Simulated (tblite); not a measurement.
## CH$_{6}$NPSi: geometry relaxation

CH$_{6}$NPSi, computed with GFN2-xTB geometry optimisation, gas phase (tblite 0.8.0).

It belongs to a series of runs on one base structure; here: H on Si replaced by PH2.

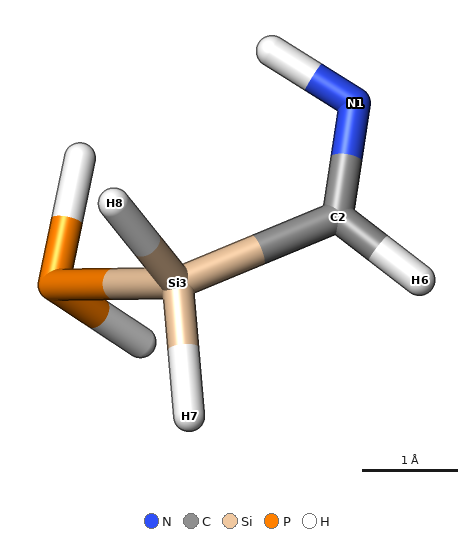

*The input geometry (stick view, seen at a tilt; atoms are numbered from 1 in the order of the input).*

## The input
```
{"job": {"kind": "relax", "xc": "GFN2-xTB", "basis": "xTB"}, "charge": 0, "multiplicity": 1}
N     -1.482000    -1.383400     0.066100
C     -1.057000    -0.443800    -0.725300
Si    -0.004300     1.003500    -0.155600
P      1.885600     0.254000     0.713100
H     -1.213500    -1.237400     1.052500
H     -1.294500    -0.491100    -1.793000
H      0.330300     1.904400    -1.298100
H     -0.698000     1.795600     0.901700
H      2.230500    -0.640200    -0.328100
H      1.311800    -0.756900     1.544100
```

The first line tells a small driver script what to run in tblite; the rest is the geometry in Å.

Hardware: 1 CPU thread, shared host.

Command:
```bash
OMP_NUM_THREADS=1 python <driver script> task.json out
```

## Log
```
step      E/eV     max force
  0    -334.76221    2.411
  1    -334.83033    2.279
  2    -334.88014    0.494
  3    -334.89603    0.373
  4    -334.91010    0.344
  5    -334.91724    0.259
  6    -334.92102    0.151
  7    -334.92221    0.122
  8    -334.92324    0.074
  9    -334.92391    0.064
 10    -334.92434    0.057
 11    -334.92467    0.063
 12    -334.92510    0.069
 13    -334.92558    0.075
 14    -334.92594    0.049
 15    -334.92612    0.038
 16    -334.92624    0.032
 17    -334.92640    0.048
 18    -334.92657    0.055
 19    -334.92673    0.040
 20    -334.92686    0.036
 21    -334.92701    0.048
 22    -334.92720    0.055
 23    -334.92741    0.055
 24    -334.92758    0.035
 25    -334.92770    0.029
 26    -334.92781    0.041
 27    -334.92796    0.049
 28    -334.92813    0.043
 29    -334.92827    0.033
 30    -334.92837    0.027
 31    -334.92845    0.035
 32    -334.92855    0.046
 33    -334.92865    0.040
 34    -334.92874    0.023
 35    -334.92879    0.019
 36    -334.92884    0.025
 37    -334.92891    0.039
 38    -334.92901    0.043
 39    -334.92915    0.036
 40    -334.92931    0.044
 41    -334.92951    0.057
 42    -334.92974    0.063
 43    -334.92995    0.050
 44    -334.93006    0.028
 45    -334.93012    0.023
 46    -334.93018    0.026
 47    -334.93030    0.040
 48    -334.93048    0.054
 49    -334.93070    0.053
 50    -334.93087    0.036
 51    -334.93098    0.039
 52    -334.93113    0.043
 53    -334.93144    0.078
 54    -334.93208    0.127
 55    -334.93305    0.161
 56    -334.93382    0.123
 57    -334.93053    0.457
 58    -334.93461    0.053
 59    -334.93486    0.060
 60    -334.93569    0.170
 61    -334.93652    0.124
 62    -334.94025    0.074
 63    -334.94200    0.156
 64    -334.94198    0.345
 65    -334.94343    0.069
 66    -334.94374    0.049
 67    -334.94446    0.062
 68    -334.94472    0.066
 69    -334.94519    0.121
 70    -334.94545    0.158
 71    -334.94626    0.114
 72    -334.94758    0.097
 73    -334.94905    0.086
 74    -334.94940    0.061
 75    -334.94955    0.066
 76    -334.94971    0.029
 77    -334.94980    0.026
 78    -334.94986    0.019
 79    -334.94989    0.024
 80    -334.94991    0.015
 81    -334.94992    0.011
 82    -334.94994    0.012
 83    -334.94997    0.013
 84    -334.95002    0.013
 85    -334.95007    0.012
 86    -334.95013    0.016
 87    -334.95020    0.017
 88    -334.95024    0.011
 89    -334.95026    0.005
```

## Trajectory as extended XYZ (Å, eV, eV/Å), 21 of the 90 frames kept, from step=0 to step=89
```
10
Properties=species:S:1:pos:R:3:forces:R:3 step=0 energy=-334.76221
N    -1.4820   -1.3834    0.0661    0.7210   1.7100  -1.5170
C    -1.0570   -0.4438   -0.7253   -0.9360  -1.7170   1.4100
Si   -0.0043    1.0035   -0.1556    0.0170   1.2150  -0.0960
P     1.8856    0.2540    0.7131    0.3990  -0.7680   0.3460
H    -1.2135   -1.2374    1.0525   -0.1130  -0.0740  -0.4430
H    -1.2945   -0.4911   -1.7930   -0.1390  -0.4330   0.3920
H     0.3303    1.9044   -1.2981   -0.1270  -0.3250   0.3080
H    -0.6980    1.7956    0.9017    0.1540  -0.3060  -0.2700
H     2.2305   -0.6402   -0.3281   -0.2480   0.2540   0.4180
H     1.3118   -0.7569    1.5441    0.2710   0.4430  -0.5480
10
Properties=species:S:1:pos:R:3:forces:R:3 step=4 energy=-334.91010
N    -1.4791   -1.3665    0.0409    0.0720   0.2260  -0.2020
C    -1.0628   -0.4401   -0.7062   -0.0550  -0.0810   0.1360
Si    0.0052    1.0473   -0.1559    0.2020  -0.1560   0.1020
P     1.9087    0.2342    0.7307    0.1020   0.3280   0.0050
H    -1.2231   -1.2454    1.0232   -0.0740  -0.1130   0.0130
H    -1.3075   -0.5275   -1.7633   -0.0680  -0.1330   0.0380
H     0.3259    1.8935   -1.2917    0.0390   0.0900  -0.1600
H    -0.6933    1.7819    0.8930   -0.0570   0.0350   0.1040
H     2.2121   -0.6319   -0.3043   -0.0900  -0.0720   0.0220
H     1.3228   -0.7409    1.5111   -0.0700  -0.1240  -0.0570
10
Properties=species:S:1:pos:R:3:forces:R:3 step=9 energy=-334.92391
N    -1.4824   -1.3574    0.0347   -0.0430  -0.0250  -0.0010
C    -1.0583   -0.4341   -0.7048    0.0350  -0.0020   0.0270
Si    0.0263    1.0494   -0.1506   -0.0310   0.0310  -0.0270
P     1.9277    0.2538    0.7391    0.0060  -0.0420   0.0070
H    -1.2375   -1.2662    1.0224   -0.0300  -0.0280   0.0010
H    -1.3176   -0.5446   -1.7574    0.0120   0.0290   0.0220
H     0.3290    1.8975   -1.3043    0.0070  -0.0180   0.0170
H    -0.6949    1.7795    0.9005    0.0430  -0.0360  -0.0300
H     2.1966   -0.6318   -0.2937    0.0010   0.0400   0.0030
H     1.3200   -0.7416    1.4916    0.0010   0.0510  -0.0200
10
Properties=species:S:1:pos:R:3:forces:R:3 step=13 energy=-334.92558
N    -1.4921   -1.3589    0.0348    0.0070  -0.0010  -0.0150
C    -1.0524   -0.4380   -0.6994   -0.0470  -0.0020   0.0160
Si    0.0292    1.0501   -0.1545    0.0490  -0.0530   0.0190
P     1.9324    0.2571    0.7404   -0.0130   0.0580  -0.0240
H    -1.2506   -1.2804    1.0247   -0.0240  -0.0040  -0.0180
H    -1.3151   -0.5378   -1.7525    0.0200   0.0000   0.0200
H     0.3326    1.8960   -1.3065    0.0050   0.0010  -0.0190
H    -0.6863    1.7726    0.8988   -0.0060   0.0200   0.0240
H     2.1949   -0.6235   -0.2940    0.0290  -0.0060  -0.0310
H     1.3163   -0.7325    1.4856   -0.0200  -0.0140   0.0290
10
Properties=species:S:1:pos:R:3:forces:R:3 step=18 energy=-334.92657
N    -1.4988   -1.3633    0.0324   -0.0150   0.0070  -0.0070
C    -1.0577   -0.4376   -0.6940    0.0240   0.0020  -0.0060
Si    0.0343    1.0459   -0.1531   -0.0500   0.0220   0.0010
P     1.9356    0.2623    0.7380    0.0170  -0.0190   0.0070
H    -1.2648   -1.2897    1.0240   -0.0150  -0.0020  -0.0020
H    -1.3099   -0.5343   -1.7493   -0.0080  -0.0050  -0.0040
H     0.3347    1.8913   -1.3092   -0.0080  -0.0240   0.0120
H    -0.6803    1.7725    0.9013    0.0150   0.0050  -0.0030
H     2.2025   -0.6171   -0.2992    0.0130   0.0050   0.0130
H     1.3134   -0.7253    1.4865    0.0250   0.0090  -0.0110
10
Properties=species:S:1:pos:R:3:forces:R:3 step=22 energy=-334.92720
N    -1.5075   -1.3645    0.0283   -0.0120   0.0040  -0.0010
C    -1.0597   -0.4374   -0.6924   -0.0020  -0.0230  -0.0020
Si    0.0308    1.0457   -0.1492    0.0390  -0.0300   0.0080
P     1.9418    0.2656    0.7367   -0.0330   0.0410  -0.0150
H    -1.2821   -1.2980    1.0224   -0.0070   0.0130  -0.0090
H    -1.3075   -0.5341   -1.7492    0.0040   0.0080   0.0020
H     0.3338    1.8808   -1.3100   -0.0090   0.0050  -0.0100
H    -0.6735    1.7773    0.9060   -0.0050   0.0150   0.0140
H     2.2138   -0.6117   -0.3003   -0.0010  -0.0060   0.0100
H     1.3189   -0.7191    1.4852    0.0250  -0.0280   0.0030
10
Properties=species:S:1:pos:R:3:forces:R:3 step=27 energy=-334.92796
N    -1.5221   -1.3664    0.0233   -0.0020   0.0090   0.0000
C    -1.0629   -0.4409   -0.6919   -0.0010   0.0170   0.0010
Si    0.0302    1.0407   -0.1438   -0.0380   0.0060  -0.0200
P     1.9436    0.2747    0.7345    0.0360  -0.0190   0.0270
H    -1.3036   -1.3008    1.0186   -0.0100   0.0030   0.0060
H    -1.3031   -0.5318   -1.7509    0.0050  -0.0030   0.0010
H     0.3282    1.8690   -1.3120   -0.0100   0.0030   0.0050
H    -0.6655    1.7851    0.9121    0.0090  -0.0240  -0.0240
H     2.2268   -0.6054   -0.2971   -0.0060   0.0140  -0.0050
H     1.3372   -0.7196    1.4847    0.0170  -0.0050   0.0090
10
Properties=species:S:1:pos:R:3:forces:R:3 step=31 energy=-334.92845
N    -1.5345   -1.3662    0.0200   -0.0030   0.0160   0.0030
C    -1.0675   -0.4413   -0.6908    0.0130  -0.0030  -0.0070
Si    0.0289    1.0362   -0.1434    0.0330  -0.0060   0.0090
P     1.9502    0.2797    0.7380   -0.0160   0.0000  -0.0110
H    -1.3232   -1.3024    1.0170   -0.0100   0.0040   0.0030
H    -1.2980   -0.5303   -1.7521   -0.0090  -0.0120  -0.0020
H     0.3214    1.8628   -1.3140   -0.0010   0.0040   0.0010
H    -0.6585    1.7847    0.9119   -0.0170  -0.0070   0.0040
H     2.2343   -0.5964   -0.2957    0.0110   0.0070  -0.0160
H     1.3557   -0.7222    1.4867    0.0000  -0.0030   0.0160
10
Properties=species:S:1:pos:R:3:forces:R:3 step=36 energy=-334.92884
N    -1.5453   -1.3615    0.0186   -0.0070   0.0010   0.0010
C    -1.0671   -0.4421   -0.6920   -0.0010  -0.0050   0.0020
Si    0.0332    1.0323   -0.1417   -0.0240  -0.0040  -0.0050
P     1.9537    0.2813    0.7392    0.0220   0.0060   0.0030
H    -1.3401   -1.2999    1.0169   -0.0020   0.0160   0.0000
H    -1.2965   -0.5332   -1.7538    0.0070  -0.0020   0.0040
H     0.3164    1.8599   -1.3142    0.0130   0.0020   0.0070
H    -0.6589    1.7802    0.9117   -0.0090  -0.0120   0.0030
H     2.2429   -0.5875   -0.2996    0.0050  -0.0050   0.0000
H     1.3705   -0.7250    1.4924   -0.0040   0.0030  -0.0150
10
Properties=species:S:1:pos:R:3:forces:R:3 step=40 energy=-334.92931
N    -1.5648   -1.3563    0.0186    0.0270   0.0220   0.0080
C    -1.0676   -0.4475   -0.6927   -0.0140   0.0260  -0.0060
Si    0.0346    1.0262   -0.1391    0.0050  -0.0220  -0.0030
P     1.9650    0.2860    0.7388   -0.0320   0.0220  -0.0200
H    -1.3641   -1.2875    1.0172   -0.0150  -0.0060   0.0180
H    -1.2913   -0.5389   -1.7553    0.0150  -0.0100  -0.0070
H     0.3176    1.8574   -1.3105    0.0040  -0.0070   0.0220
H    -0.6661    1.7676    0.9144    0.0070  -0.0160  -0.0050
H     2.2578   -0.5772   -0.3042    0.0010  -0.0050   0.0100
H     1.3878   -0.7251    1.4904    0.0010  -0.0030  -0.0170
10
Properties=species:S:1:pos:R:3:forces:R:3 step=44 energy=-334.93006
N    -1.5918   -1.3432    0.0205   -0.0040  -0.0140   0.0020
C    -1.0719   -0.4506   -0.6948    0.0030  -0.0050   0.0010
Si    0.0361    1.0122   -0.1357    0.0010   0.0280  -0.0010
P     1.9769    0.2975    0.7337   -0.0180  -0.0170  -0.0020
H    -1.4079   -1.2658    1.0218   -0.0080   0.0060   0.0040
H    -1.2781   -0.5519   -1.7598    0.0080  -0.0170  -0.0060
H     0.3209    1.8521   -1.2985    0.0000   0.0130  -0.0080
H    -0.6766    1.7413    0.9178    0.0170  -0.0030   0.0130
H     2.2834   -0.5609   -0.3095   -0.0020   0.0080   0.0020
H     1.4180   -0.7259    1.4821    0.0020   0.0010  -0.0040
10
Properties=species:S:1:pos:R:3:forces:R:3 step=49 energy=-334.93070
N    -1.6080   -1.3374    0.0226    0.0180   0.0280  -0.0040
C    -1.0731   -0.4555   -0.6958    0.0040  -0.0090  -0.0020
Si    0.0337    1.0124   -0.1374   -0.0120  -0.0510  -0.0070
P     1.9768    0.3015    0.7292    0.0270   0.0290   0.0070
H    -1.4427   -1.2463    1.0263   -0.0060   0.0070  -0.0100
H    -1.2617   -0.5733   -1.7634    0.0200  -0.0060   0.0180
H     0.3231    1.8587   -1.2950   -0.0180   0.0060   0.0060
H    -0.6740    1.7231    0.9306    0.0030   0.0220   0.0100
H     2.2988   -0.5478   -0.3146   -0.0080  -0.0060  -0.0220
H     1.4359   -0.7308    1.4749   -0.0290  -0.0190   0.0040
10
Properties=species:S:1:pos:R:3:forces:R:3 step=53 energy=-334.93144
N    -1.6327   -1.3256    0.0242   -0.0230  -0.0260   0.0030
C    -1.0722   -0.4632   -0.6972    0.0140  -0.0110   0.0080
Si    0.0319    1.0011   -0.1366    0.0360   0.0560   0.0400
P     1.9863    0.3107    0.7250   -0.0170  -0.0560  -0.0030
H    -1.4941   -1.2183    1.0296    0.0040   0.0170   0.0090
H    -1.2351   -0.6012   -1.7650    0.0180  -0.0050  -0.0310
H     0.3191    1.8632   -1.2853   -0.0360  -0.0200   0.0240
H    -0.6707    1.7026    0.9451    0.0150  -0.0020  -0.0320
H     2.3202   -0.5280   -0.3266   -0.0150   0.0160   0.0120
H     1.4563   -0.7366    1.4644    0.0050   0.0300  -0.0320
10
Properties=species:S:1:pos:R:3:forces:R:3 step=58 energy=-334.93461
N    -1.7004   -1.2941    0.0277    0.0260   0.0220  -0.0230
C    -1.0571   -0.4940   -0.6978    0.0130   0.0130   0.0420
Si    0.0353    0.9793   -0.1224   -0.0180  -0.0010   0.0000
P     2.0081    0.3219    0.7133    0.0060   0.0020  -0.0050
H    -1.6382   -1.1175    1.0305   -0.0220  -0.0080   0.0310
H    -1.1354   -0.6994   -1.7654    0.0440   0.0240   0.0040
H     0.2798    1.8792   -1.2471   -0.0070   0.0000  -0.0450
H    -0.6475    1.6553    0.9837   -0.0510   0.0030   0.0150
H     2.3638   -0.4701   -0.3632    0.0030  -0.0280  -0.0150
H     1.5004   -0.7560    1.4180    0.0060  -0.0250  -0.0040
10
Properties=species:S:1:pos:R:3:forces:R:3 step=62 energy=-334.94025
N    -1.7753   -1.2517    0.0240    0.0640   0.0340  -0.0130
C    -1.0320   -0.5196   -0.6787   -0.0660  -0.0150   0.0250
Si    0.0377    0.9645   -0.1008    0.0120   0.0000  -0.0140
P     2.0380    0.3321    0.6955    0.0020   0.0150  -0.0150
H    -1.8133   -1.0142    1.0171   -0.0010   0.0010  -0.0520
H    -1.0087   -0.7883   -1.7365    0.0330  -0.0010   0.0540
H     0.2299    1.8813   -1.2261    0.0060  -0.0260   0.0130
H    -0.6527    1.6012    1.0242   -0.0250   0.0180   0.0160
H     2.4181   -0.4158   -0.4050   -0.0230  -0.0030  -0.0200
H     1.5672   -0.7849    1.3636   -0.0020  -0.0210   0.0060
10
Properties=species:S:1:pos:R:3:forces:R:3 step=67 energy=-334.94446
N    -1.8042   -1.2247    0.0239    0.0430   0.0220  -0.0390
C    -0.9968   -0.5381   -0.6530   -0.0200  -0.0280   0.0310
Si    0.0349    0.9714   -0.0808   -0.0070  -0.0310   0.0190
P     2.0481    0.3240    0.6731   -0.0090  -0.0080  -0.0050
H    -1.9404   -0.9128    0.9861   -0.0130   0.0000  -0.0090
H    -0.8578   -0.8854   -1.6776   -0.0070  -0.0050   0.0170
H     0.1720    1.8954   -1.2058    0.0390   0.0050   0.0020
H    -0.6456    1.5783    1.0674   -0.0170   0.0240   0.0000
H     2.4254   -0.3852   -0.4548   -0.0370   0.0120  -0.0170
H     1.5733   -0.8183    1.2989    0.0270   0.0090   0.0010
10
Properties=species:S:1:pos:R:3:forces:R:3 step=71 energy=-334.94626
N    -1.8213   -1.2142    0.0206    0.0010   0.0410  -0.0480
C    -0.9830   -0.5461   -0.6371    0.0060  -0.0740   0.0860
Si    0.0305    0.9722   -0.0647   -0.0020   0.0140  -0.0090
P     2.0542    0.3226    0.6583   -0.0020   0.0080   0.0030
H    -2.0196   -0.8624    0.9579    0.0030  -0.0070  -0.0040
H    -0.7782   -0.9369   -1.6330   -0.0150  -0.0140  -0.0400
H     0.1610    1.8960   -1.1929    0.0300  -0.0040   0.0330
H    -0.6500    1.5701    1.0885   -0.0050   0.0260  -0.0080
H     2.4200   -0.3626   -0.4876   -0.0340   0.0110  -0.0220
H     1.5952   -0.8340    1.2675    0.0190   0.0000   0.0090
10
Properties=species:S:1:pos:R:3:forces:R:3 step=76 energy=-334.94971
N    -1.8634   -1.2017    0.0037   -0.0230   0.0130  -0.0120
C    -0.9688   -0.5707   -0.6130   -0.0040   0.0070  -0.0180
Si    0.0294    0.9596   -0.0378   -0.0010  -0.0190   0.0090
P     2.0727    0.3338    0.6459   -0.0110  -0.0130   0.0040
H    -2.1195   -0.8201    0.9145    0.0150  -0.0090   0.0120
H    -0.7160   -0.9905   -1.5879    0.0130  -0.0060   0.0160
H     0.1768    1.8811   -1.1635   -0.0030   0.0130  -0.0170
H    -0.6613    1.5753    1.0991   -0.0010   0.0000   0.0090
H     2.3997   -0.3178   -0.5312    0.0050  -0.0030   0.0020
H     1.6593   -0.8445    1.2477    0.0090   0.0160  -0.0050
10
Properties=species:S:1:pos:R:3:forces:R:3 step=80 energy=-334.94991
N    -1.8709   -1.1979    0.0003    0.0080   0.0090  -0.0010
C    -0.9707   -0.5710   -0.6130   -0.0060  -0.0110   0.0040
Si    0.0289    0.9574   -0.0362   -0.0010   0.0020  -0.0040
P     2.0737    0.3348    0.6452    0.0030   0.0040  -0.0020
H    -2.1253   -0.8178    0.9127    0.0020   0.0010  -0.0150
H    -0.7109   -0.9950   -1.5844   -0.0070   0.0030   0.0100
H     0.1747    1.8799   -1.1632   -0.0040  -0.0020   0.0030
H    -0.6612    1.5742    1.1012    0.0040  -0.0060   0.0020
H     2.4037   -0.3152   -0.5319    0.0010  -0.0010   0.0020
H     1.6669   -0.8447    1.2467   -0.0020   0.0010   0.0020
10
Properties=species:S:1:pos:R:3:forces:R:3 step=85 energy=-334.95007
N    -1.8865   -1.1877   -0.0064    0.0080  -0.0050  -0.0070
C    -0.9627   -0.5794   -0.6027    0.0000   0.0000   0.0070
Si    0.0290    0.9546   -0.0279    0.0020  -0.0100   0.0050
P     2.0808    0.3370    0.6372   -0.0040  -0.0030   0.0020
H    -2.1666   -0.7872    0.8888   -0.0080   0.0080   0.0040
H    -0.6737   -1.0253   -1.5553   -0.0070  -0.0030  -0.0090
H     0.1618    1.8794   -1.1537   -0.0010   0.0070  -0.0060
H    -0.6591    1.5646    1.1139    0.0030  -0.0020   0.0040
H     2.4047   -0.3019   -0.5477    0.0030  -0.0010   0.0020
H     1.6812   -0.8493    1.2313    0.0040   0.0100  -0.0010
10
Properties=species:S:1:pos:R:3:forces:R:3 step=89 energy=-334.95026
N    -1.9095   -1.1760   -0.0155    0.0000   0.0010   0.0000
C    -0.9643   -0.5882   -0.5985    0.0000   0.0000  -0.0010
Si    0.0311    0.9437   -0.0227    0.0010   0.0010  -0.0050
P     2.0913    0.3454    0.6327   -0.0010   0.0000   0.0040
H    -2.2051   -0.7598    0.8678    0.0020   0.0010  -0.0010
H    -0.6626   -1.0499   -1.5398    0.0010   0.0010  -0.0010
H     0.1507    1.8768   -1.1443   -0.0010  -0.0050   0.0020
H    -0.6533    1.5461    1.1258    0.0010  -0.0010   0.0030
H     2.4231   -0.2869   -0.5533   -0.0040  -0.0020  -0.0010
H     1.7074   -0.8464    1.2253    0.0020   0.0040   0.0000
```

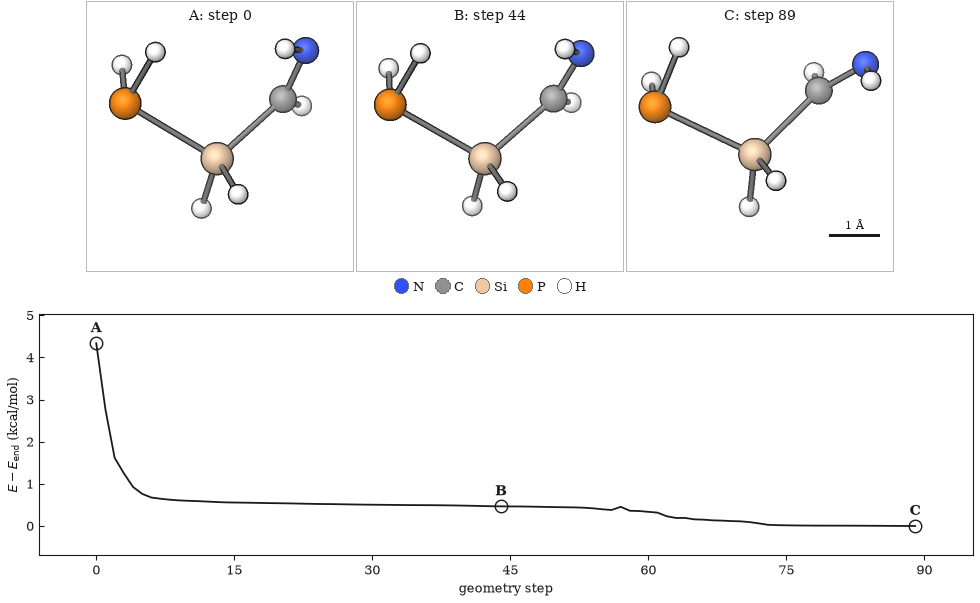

*Frames of the relaxation (ball-and-stick view, seen at a tilt) above the curves, on which the letters mark them (steps are counted from 0).*

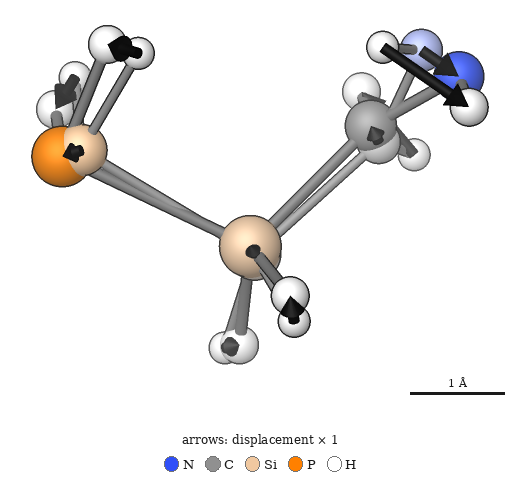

*Start (faint) and end (solid) with the displacements as black arrows, at true length (ball-and-stick view, seen at a tilt). The two geometries are laid on each other by the best rigid fit.*

Over 89 geometry steps the energy falls by 4.34 kcal/mol. Largest force component: 1.7 eV/Å at the start, 0.005 eV/Å at the end. The atom that moves furthest after the best rigid fit is H5 (1.12 Å). Largest moves by element: H 1.12 Å, N 0.49 Å, P 0.24 Å, C 0.21 Å, Si 0.15 Å. Among the contacts that change: P4–H10 1.429 → 1.385 Å, N1–C2 1.300 → 1.257 Å, C2–Si3 1.878 → 1.915 Å, Si3–P4 2.211 → 2.243 Å. Among the angles that change: N1–C2–H6 119.4° → 114.2°, N1–C2–Si3 123.8° → 128.7°, H7–Si3–H8 109.0° → 112.1°. (Atoms are counted from 1 in the order of the input.)

## Summary

- outcome: converged
- total energy: −334.9503 eV
- wall time: 0.63 s
- peak memory: 0.18 GiB

Hardware: one thread of Arm Neoverse N1. The machine was shared with other jobs.
